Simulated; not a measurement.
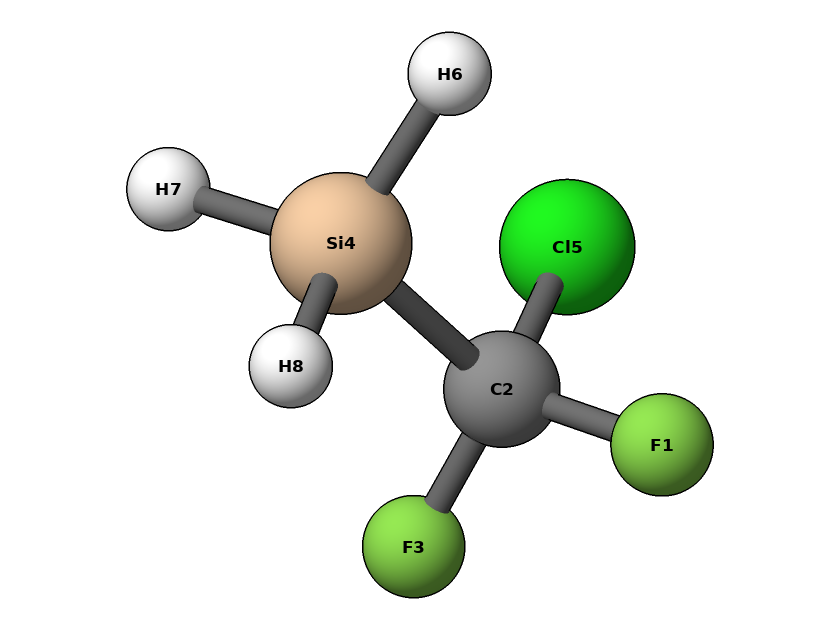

The questions are on Mulliken charges. Computed geometry: PBE-D4/def2-SVP optimisation. No frequency run is at hand to confirm it as a minimum. Level of theory: RKS PBE-D4/def2-SVP.

List the Mulliken charges.

```
atom  value (e)
  F1      −0.14
  C2       0.16
  F3      −0.14
 Si4       0.33
 Cl5      −0.11
  H6      −0.03
  H7      −0.03
  H8      −0.04
```

Mulliken values depend strongly on the basis set and can even reverse the polarity of a bond.

The run behind this (8 atoms in its input) took 7.5 s on 4 threads of Arm Neoverse V1. The host was shared with other jobs. The program was a development build.
